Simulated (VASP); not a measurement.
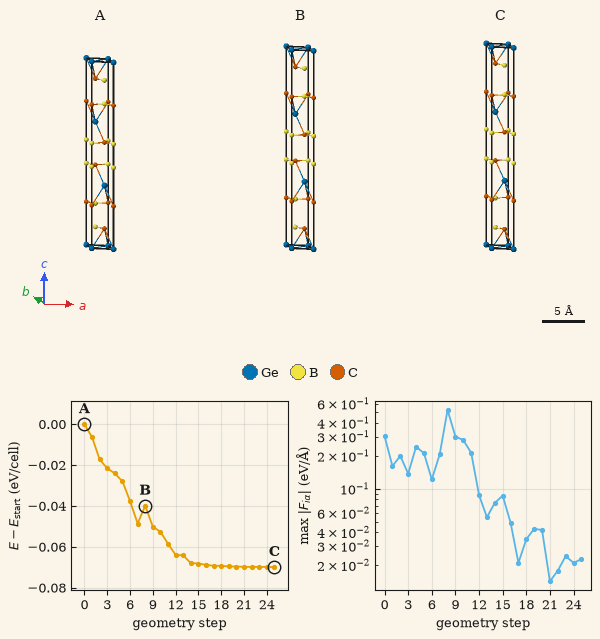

Frames of a relaxation of solid GeB2C2 (a generated structure, set up in R-3m), marked on the history of the run. A ball-and-stick model of the conventional cell (3 times the calculation's cell), seen slightly off an axis. Lengths and directions refer to the drawn axes.

The run lets cell and atoms move.

All numbers below come from VASP 6.6.1, Kohn-Sham DFT of a periodic cell, PBE, VASP PAW PBE potentials, recommended.

Input
```
  PREC = Accurate
  ENCUT = 520
  EDIFF = 1E-6
  ISMEAR = 0
  SIGMA = 0.1
  LREAL = False
  LASPH = True
  NELM = 120
  ALGO = Normal
  ISIF = 3
  LWAVE = False
  LCHARG = False
  GGA = PE
  IBRION = 2
  NSW = 90
  EDIFFG = -0.01
  KPAR = 4
```

Run as
```bash
cat potpaw_PBE.64/Ge_d/POTCAR potpaw_PBE.64/B/POTCAR potpaw_PBE.64/C/POTCAR > POTCAR
mpirun -np 4 vasp_std > vasp.out
```

Q: Describe the path.

A: The run was cut off at its time limit before the relaxation converged, so the last structure is only a point on the way. The largest moves relative to the cell, 0.26 Å, are those of C atoms. By element the largest moves are C 0.26 Å, B 0.24 Å. Ge stays in place. The volume changes by +9.9 %, with a = b 2.726 → 2.752 Å (+1.0 %), c 22.737 → 24.511 Å (+7.8 %). Among the contacts that change: C–Ge 2.821 → 2.769 Å, Ge–Ge 2.726 → 2.752 Å, B–C 1.574 → 1.590 Å. The space group stays R-3m (No. 166). After 25 geometry steps the energy has fallen by 69.9 meV per cell of the calculation. The largest force component goes from 0.3 to 0.023 eV/Å. Pressure: 4.17 GPa at the start and 0.59 GPa at the end. From step 0 to 8: B atoms move most (0.18 Å), volume +7.5 %, energy −39.9 meV per cell of the calculation. From step 8 to 25: C atoms move most (0.11 Å), volume +2.2 %, energy −30.0 meV per cell of the calculation.

Limits of the set-up: without a dispersion correction the spacing of layers or molecules that only dispersion holds together is unreliable.

Timing: the PBE cell relaxation behind this (5 atoms in its input) was stopped at its time limit after 95 min of wall time on 4 MPI ranks of AMD EPYC 7R43 (Zen 3). The host was shared with other jobs.
